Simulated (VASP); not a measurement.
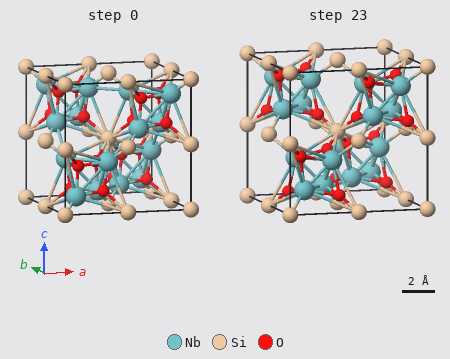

The structure of a crystal of Nb$_{2}$SiO$_{2}$ (a generated structure, set up in F-43m) before (left) and after (right) a relaxation, at one scale.

The picture is a ball-and-stick view of the conventional cell (4 times the calculation's cell), seen slightly off an axis. Lengths and directions refer to the drawn axes.

The run lets cell and atoms move.

Method: VASP 6.6.1, Kohn-Sham DFT of a periodic cell, PBE, VASP PAW PBE potentials, recommended.

Input
```
SYSTEM = Nb2SiO2
PREC = Normal
ENCUT = 520
EDIFF = 1E-4
ISMEAR = 0
SIGMA = 0.15
LREAL = Auto
LASPH = .TRUE.
NELM = 60
ALGO = Fast
ISIF = 3
LWAVE = .FALSE.
LCHARG = .FALSE.
GGA = PE
IBRION = 2
NSW = 24
EDIFFG = -0.08
```

Command:
```bash
cat potpaw_PBE.64/Nb_sv/POTCAR potpaw_PBE.64/Si/POTCAR potpaw_PBE.64/O/POTCAR > POTCAR
mpirun -np 1 vasp_std > vasp.out
```

### Summarise the run.

The relaxation stopped without meeting its thresholds, so the last structure isn't shown to be converged. Over 23 geometry steps the energy falls by 2784 meV per atom. The largest force component goes from 9.5 to 0.061 eV/Å. Pressure: 95.28 GPa at the start and 0.24 GPa at the end. The largest moves relative to the cell, 0.66 Å, are those of O atoms. By element the largest moves are O 0.66 Å, Nb 0.42 Å. Si stays in place. The volume changes by +29.9 %, with a = b = c 8.376 → 9.140 Å (+9.1 %). Some distances before and after: Nb–Nb 2.900 → 3.848 Å, Nb–Si 1.776 → 2.356 Å, O–Si 2.171 → 1.707 Å, Nb–Nb 3.023 → 2.615 Å. Bond angles that change, for instance: Nb–O–Nb 102.6° → 69.8°, Nb–O–Si 115.7° → 138.7°. The space group stays F-43m (No. 216). The volume changes by over a tenth within one run on a fixed set of plane waves, so the end point should be relaxed again from the new cell.

Timing: the PBE cell relaxation behind this (10 atoms in its input) lasted 6.2 min of wall time on one MPI rank of Intel Xeon 6975P-C (Granite Rapids). The host was shared with other jobs, which can slow a run.
